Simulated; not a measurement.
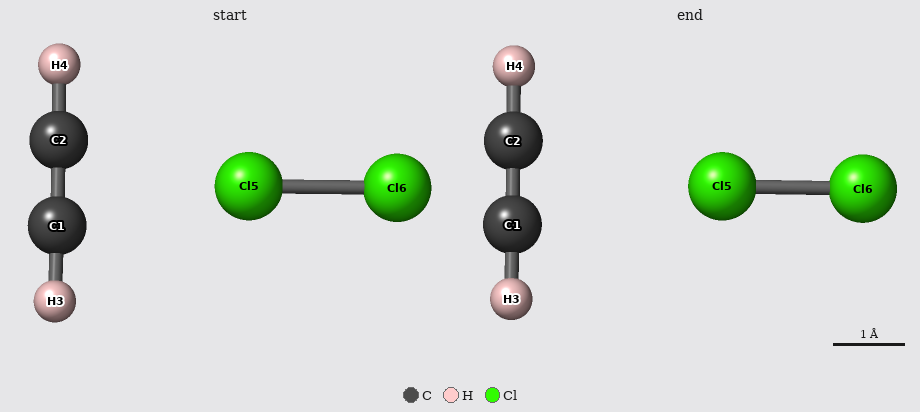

The structure of C₂H₂Cl₂ before (left) and after (right) a relaxation, at one scale.

Style: ball-and-stick. Shown face on.

The calculation used RKS PBE0-D4/def2-TZVP. Settings: force threshold 0.005 eV/Å; at most 200 steps.

### What changed between the two?

The energy falls by 0.140 eV in 5 geometry steps. Largest force component: 1.8 eV/Å at the start, 0.0011 eV/Å at the end. The atom that moves furthest after the best rigid fit is Cl5 (0.19 Å). By element the largest moves are Cl 0.19 Å, H 0.08 Å, C 0.08 Å. Near-neighbour distances that change, for instance: Cl5–Cl6 2.110 → 1.998 Å, C1–C2 1.225 → 1.199 Å, C1–H3 1.083 → 1.065 Å.

Limits of the set-up: the start holds two separate molecules, 2.8 Å apart at their closest, whose relative position is a soft coordinate.

The PBE0-D4/def2-TZVP relaxation behind this (6 atoms in its input) took 9 s of wall time on 4 threads of Arm Neoverse V1. The host was shared, so the time is rough. The program was a development build.
